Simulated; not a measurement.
CH₆AlNS (SMILES NC[S][AlH2])

Input

```
crystal:
  periodic: [false, false, false]
  atoms:
    - {symbol: N, position_ang: [-0.639641, 1.524242, 0.837460]}
    - {symbol: C, position_ang: [-0.122242, 0.187362, 0.965408]}
    - {symbol: S, position_ang: [-1.103806, -0.972010, -0.059794]}
    - {symbol: Al, position_ang: [0.321037, -1.476272, -1.614261]}
    - {symbol: H, position_ang: [-0.442744, 1.907272, -0.078227]}
    - {symbol: H, position_ang: [-0.231856, 2.135482, 1.534317]}
    - {symbol: H, position_ang: [-0.251904, -0.141341, 1.997836]}
    - {symbol: H, position_ang: [0.935592, 0.063110, 0.701285]}
    - {symbol: H, position_ang: [-0.126122, -2.498910, -2.732718]}
    - {symbol: H, position_ang: [1.744787, -0.780133, -1.548407]}
basis:
  gaussian: {orbitals: def2-TZVPP}
hamiltonian: {xc: pbe0, dispersion: d4}
output: {orbitals: {seedname: orbitals}}
```

Run with:

```sh
dft run in.yaml --threads 2 --pin off --events-out ev --progress --plain --max-ram 4352MiB
```

Geometry: PBE0-D4/def2-TZVP.

Computed with RKS PBE0-D4/def2-TZVPP.

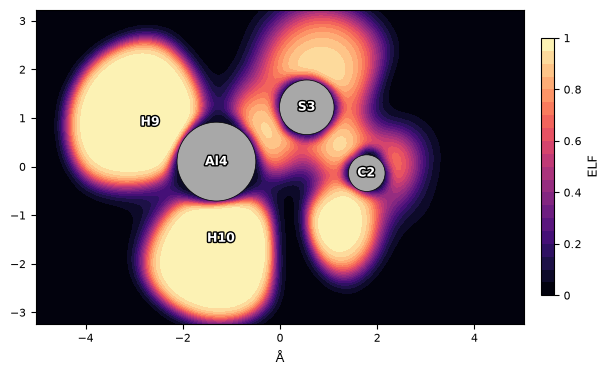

Figure 1. ELF on the plane of atoms H9, Al4 and H10. Grey discs cover the atomic cores.

Question: Read the bonding off the picture.

Answer: The plane passes through C, S, Al and H nuclei.
C–S (1.83 Å): the ELF peaks at about 0.90 between the atoms, as expected for a shared electron pair.
Al–S (2.17 Å): the ELF peaks at about 0.90 in the valence shell of S, 0.9 Å from its nucleus, and is about 0.90 at the midpoint.
Al–H (1.58 Å): the ELF climbs to about 1 towards the hydrogen.
The ELF also peaks beside S3, away from the bonds: lone-pair regions.

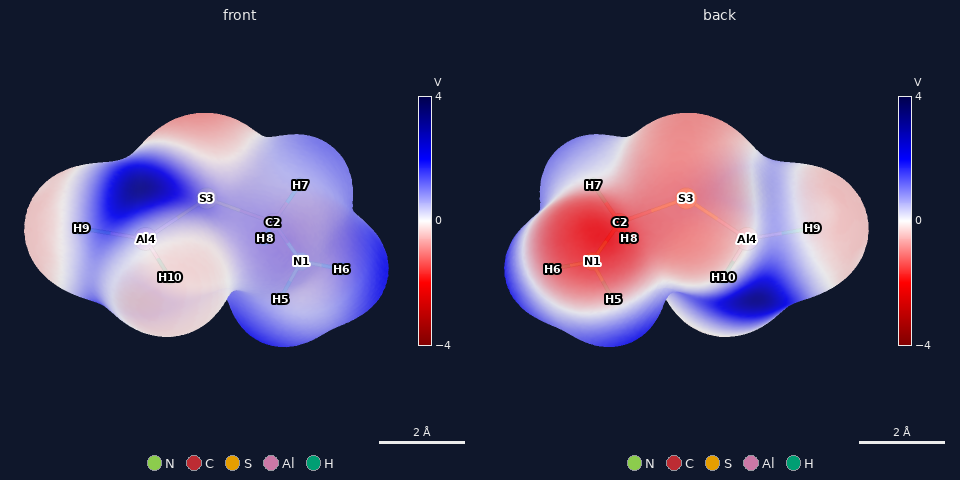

Figure 2. The molecular electrostatic potential painted on the density surface at 0.002 e/bohr³, seen from the front and from behind; the colour scale runs from red (negative) to blue (positive).

Question: Describe the electrostatic potential map.

Answer: The most negative region (about −1.8 V) lies over N1, the most positive (about +3.0 V) over Al4. N1 is a likely acceptor of a hydrogen bond.

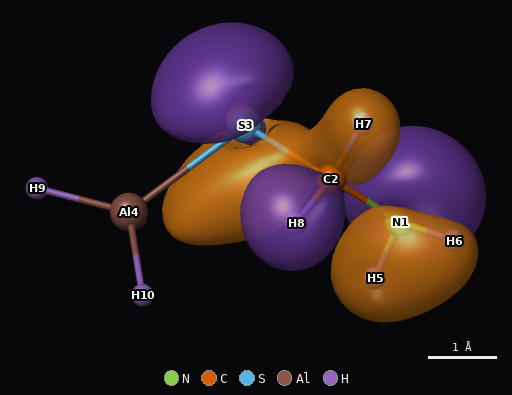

Figure 3. The HOMO at ±0.1 Å⁻³ᐟ² (orange and purple are the two phases), seen across its widest extent.

Question: What is the character of this orbital?

Answer: By Hirshfeld shares it lies mainly on N1 (about 45 %), S3 (about 30 %) and C2 (about 10 %); largely a combination of lone pairs on N1 and S3. Its energy is −7.13 eV.

Timing: a run of the PBE0-D4/def2-TZVPP single point behind this (10 atoms in its input) took 4 s (wall time) on 2 threads of Intel Xeon 6975P-C. The host was shared, so the time is rough. The program was a development build.
